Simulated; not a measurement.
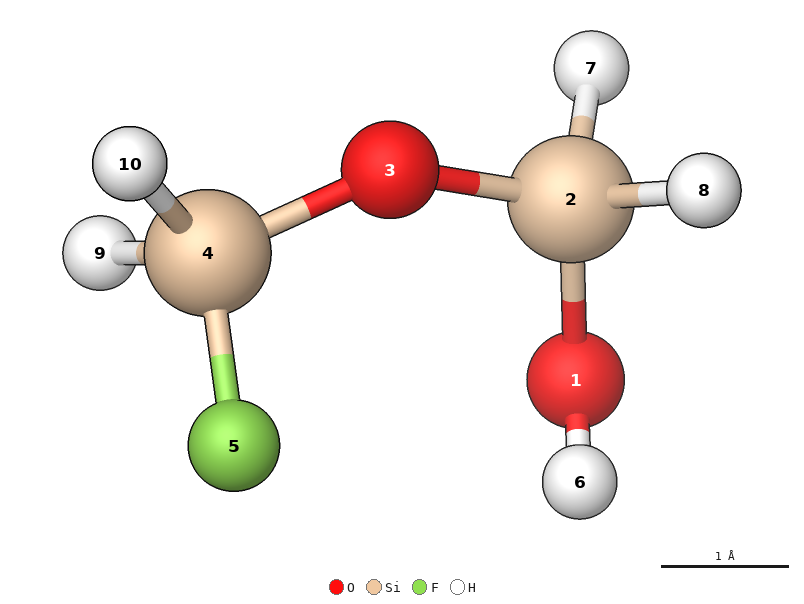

The view is orthographic, and the bar gives the scale. The computed structure is the end point of a PBE0-D4/def2-TZVP optimisation. No frequency run is at hand to confirm it as a minimum.

Write Cartesian coordinates in Å in the frame of the picture: x to the right, y up, z towards the viewer, origin at the mean of the atomic positions.

```xyz
10
FH5O2Si2
O    1.33  -0.95  -1.22
Si   1.29   0.48  -0.43
O   -0.14   0.72   0.33
Si  -1.59   0.06   0.63
F   -1.38  -1.47   1.06
H    1.36  -1.75  -0.71
H    1.45   1.52  -1.47
H    2.34   0.55   0.61
H   -2.44   0.06  -0.57
H   -2.21   0.77   1.77
```

The PBE0-D4/def2-TZVP relaxation behind this took 56 s of wall time on one NVIDIA H100 GPU, with 2 threads of AMD EPYC 7R13. Shared host and GPU; development build.
